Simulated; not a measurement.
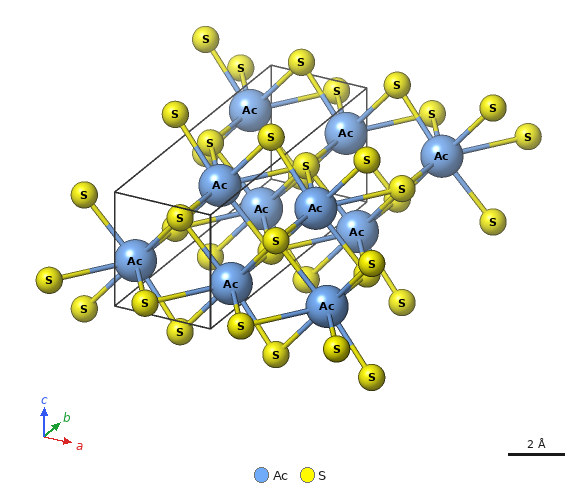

Starting structure of crystalline AcS (built on the CrB type) (coarse preliminary run). The picture is a ball-and-stick view of the conventional cell (2 times the calculation's cell), repeated 2 × 1 × 1 with one cell outlined, seen from a free direction. Lengths and directions refer to the drawn axes.

Case: volume 26.787 Å^3/atom.

These are results of DFT PBEsol, scalar-relativistic, plane waves, PAW, not measurements.

Input file:
```yaml
crystal:
  lattice:
    - [1.9698425571, -5.9297077839, 0.0]
    - [1.9698425571, 5.9297077839, 0.0]
    - [0.0, 0.0, 4.5865675761]
  atoms:
    - { symbol: Ac, position: [0.8672028991, 0.1327971009, 0.25] }
    - { symbol: Ac, position: [0.1327971009, 0.8672028991, 0.75] }
    - { symbol: S, position: [0.6120743105, 0.3879256895, 0.25] }
    - { symbol: S, position: [0.3879256895, 0.6120743105, 0.75] }
basis:
  ecutwfc: 600
  ecutrho_ratio: 5
kpoints:
  mp_grid: { grid: [6, 6, 4] }
hamiltonian:
  xc: pbesol
scf:
  occupations: { method: gaussian, width: 0.05 }
output:
  forces: true
  stress: true
  eigenvalues: true
relax:
  f_tol: 0.04
  max_steps: 40
  cell: { stress_tol: 0.4, fix: [volume] }
```

What does the optimiser find from here?

After 3 accepted moves (4 points after the start) the energy has fallen by 2.6 meV per atom. The largest force component goes from 0.099 to 0.0089 eV/Å. The pressure goes from −1.34 to −0.52 GPa. The SCF was repeated once at an unchanged geometry on a basis and grid sized afresh for the cell, which shifted the energy by less than 0.05 meV per atom at most. The largest moves relative to the cell, 0.032 Å, are those of S3 and S4. S3 goes along −b. Largest moves by element: S 0.032 Å, Ac 0.023 Å. The drawn cell changes at constant volume: a 3.940 → 3.954 Å (+0.4 %), b 11.859 → 12.007 Å (+1.2 %), c 4.587 → 4.514 Å (−1.6 %). Some distances before and after: Ac1–S3 3.509 → 3.590 Å, Ac1–S3 (another image) 3.026 → 3.007 Å. The space group stays Cmcm (No. 63). The run took of the order of 120 core-seconds on a shared host.

Step by step:

```csv
step,"E − E(0), meV/atom","largest force component, eV/Å","pressure, GPa",note
0,0.00,0.0991,-1.34,
1,-1.01,0.1728,-0.73,
2,-2.35,0.0433,-0.69,
3,-2.61,0.0090,-0.52,
4,-2.61,0.0089,-0.52,"same geometry, new basis"
```

The structure at the end:

```xyz
4
Lattice="1.9768 -6.0035 0.0000 1.9768 6.0035 0.0000 0.0000 0.0000 4.5142" Properties=species:S:1:pos:R:3 pbc="T T T"
Ac    1.9768   -4.3855    1.1286
Ac    1.9768    4.3855    3.3857
S     1.9768   -1.3782    1.1286
S     1.9768    1.3782    3.3857
```

After the run, drawn alike:

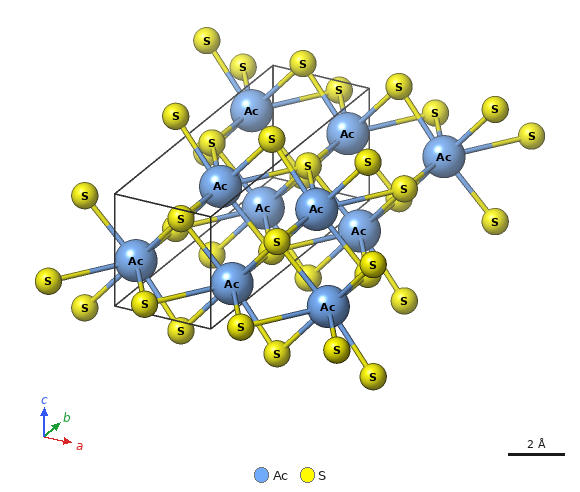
